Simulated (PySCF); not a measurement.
## Single-point calculation of CH₄S₂ (charge +1)

- system: CH₄S₂, charge +1, multiplicity 2
- method: wB97X/aug-cc-pVDZ, UKS (PySCF 2.14.0)

The geometry is that of the parent species in another charge or spin state. The geometry comes from this level: PBE0-D4/def2-TZVP.

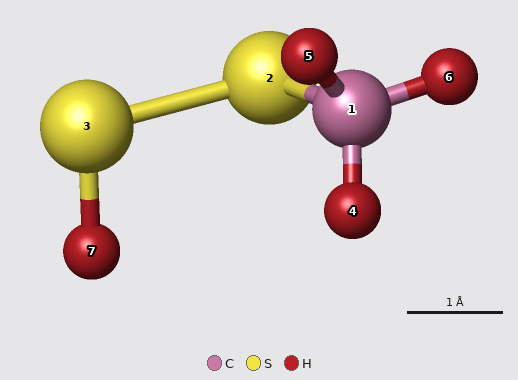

Figure 1. The structure as given in the input (ball-and-stick view, seen at a tilt; atoms are numbered from 1 in the order of the input).

**The input (run.py)**
```python
from pyscf import gto, dft

mol = gto.Mole()
mol.atom = '''
C     -1.431845     1.003445    -0.480935
S      0.776111     0.592240     2.079833
S      3.663990    -1.345674     0.430480
H     -2.211924    -0.804267    -1.084892
H     -0.539139     1.963992    -2.067549
H     -2.952697     2.184901     0.264184
H      2.811157    -3.723138     0.772142
'''
mol.basis = 'aug-cc-pvdz'
mol.unit = 'bohr'
mol.charge = 1
mol.max_memory = 1860
mol.spin = 1
mol.verbose = 3
mol.build()

calc0 = dft.UKS(mol, xc='wb97x')
calc0.conv_tol = 1e-10
calc0.grids.level = 5
calc0.kernel()
if not calc0.converged:
    calc0 = calc0.newton().run(calc0.mo_coeff, calc0.mo_occ)

e_final = calc0.e_tot
print('E = %.10f Eh' % e_final)
```

Command:
```bash
OMP_NUM_THREADS=1 python run.py
```

**The program's output**
```
WARN: HOMO -0.28013103279444 >= LUMO -0.280131032794438

converged SCF energy = -836.546262482599  <S^2> = 0.7554405  2S+1 = 2.0054331
E = -836.5462624826 Eh
```

**Key numbers**

- outcome: converged
- total energy: −836.546262 hartree
- basis functions: 113
- ⟨S²⟩: 0.755
- hardware: 1 thread of Arm Neoverse V2, 24 GiB of memory available, shared host
- wall time: 91 s
- peak memory: 0.63 GiB

Further notes kept with the run: dipole of an ion depends on the origin.
